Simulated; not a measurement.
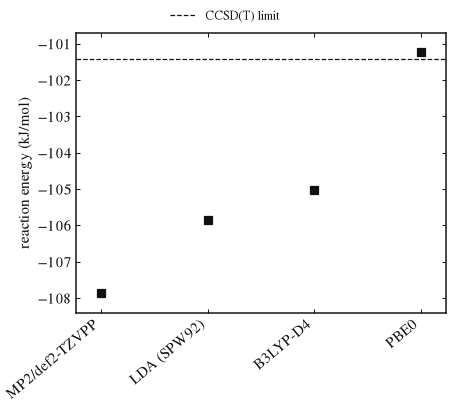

Electronic reaction energy of BSiNH₅Cl (NB[SiH2]Cl) + NH₃ (N) → BN₂H₅ (NBN) + SiH₃Cl ([SiH3]Cl) (SMILES in brackets) at several levels (functionals in def2-TZVPP unless a basis is named), isolated molecules at PBE0-D4 triple-zeta geometries, minima by their frequencies, no zero-point or thermal terms. The line is frozen-core CCSD(T) at the basis limit (MP2 extrapolated from triple and quadruple zeta, plus CCSD(T) less MP2 in a smaller set). No dispersion term is added to PBE0. The distance of MP2/def2-TZVPP to the limit includes basis error.

Which level comes closest to the line (CCSD(T) limit), and which misses most?

Answer. Closest PBE0 (−101.2 kJ/mol), against −101.4 kJ/mol; farthest MP2/def2-TZVPP (−107.9 kJ/mol).

Give the values.

Answer.
```
         level  kJ/mol  less CCSD(T) limit
MP2/def2-TZVPP  −107.9                −6.4
   LDA (SPW92)  −105.9                −4.4
      B3LYP-D4  −105.0                −3.6
          PBE0  −101.2                 0.2
 CCSD(T) limit  −101.4                 0.0
```

Note: one conformer of each flexible molecule.
